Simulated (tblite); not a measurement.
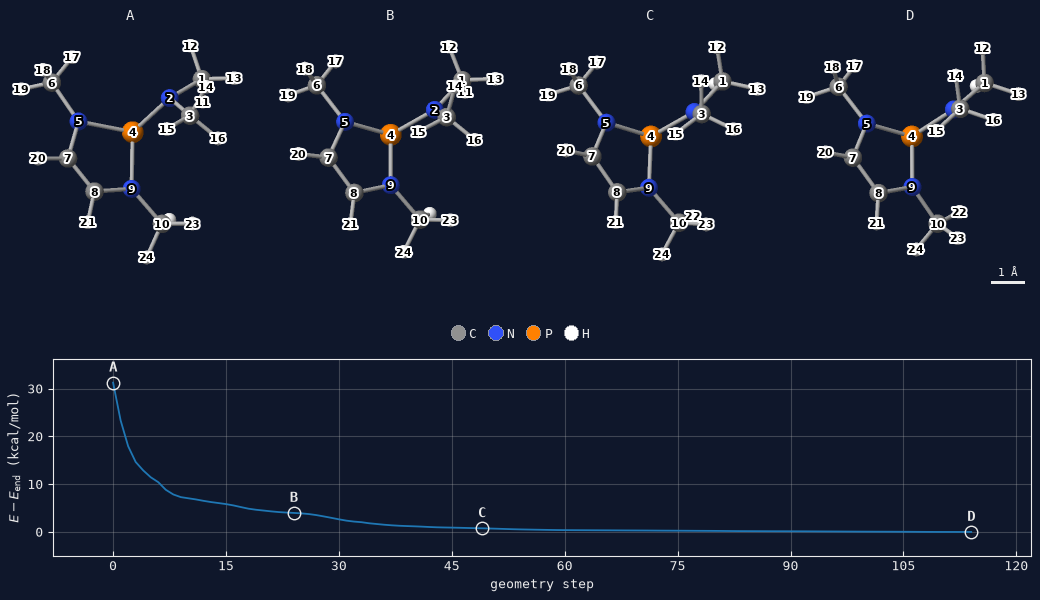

Frames of a relaxation of C6H14N3P, marked on the history of the run. A ball-and-stick model, seen face on.

Level of theory: GFN2-xTB geometry optimisation, gas phase (tblite 0.8.0). 

Question: What happens along the run?

Answer: The largest move after the best rigid fit is that of H14, 0.99 Å. Largest moves by element: H 0.99 Å, N 0.42 Å, C 0.36 Å, P 0.19 Å. Near-neighbour distances that change, for instance: P4–N9 1.817 → 1.714 Å, P4–N5 1.811 → 1.717 Å, N2–P4 1.756 → 1.711 Å, C7–C8 1.288 → 1.333 Å. Bond angles that change, for instance: N2–P4–N9 114.2° → 102.5°, C1–N2–P4 110.9° → 120.4°, P4–N9–C8 105.0° → 114.2°. Among other motions, torsion angles change about N9–C10 by about 40°. The energy falls by 31.3 kcal/mol in 114 geometry steps. Cost: 1.3 s on 1 thread of AMD EPYC 7B13, on a shared host. From step 0 to 24: N2 moves most (0.44 Å), energy −27.3 kcal/mol. From step 24 to 49: H atoms move most (0.46 Å), energy −3.23 kcal/mol. From step 49 to 114: H24 moves most (0.51 Å), energy −0.76 kcal/mol.

```tsv
step	E − E(0), kcal/mol
0	0.00
1	-7.91
2	-13.31
3	-16.62
4	-18.38
5	-19.81
6	-20.84
7	-22.43
8	-23.41
9	-23.97
10	-24.21
15	-25.43
21	-26.96
26	-27.52
32	-29.09
37	-29.87
43	-30.29
48	-30.47
54	-30.73
59	-30.87
65	-30.92
70	-30.96
76	-31.01
81	-31.05
87	-31.11
92	-31.14
98	-31.18
103	-31.21
109	-31.26
114	-31.26
```
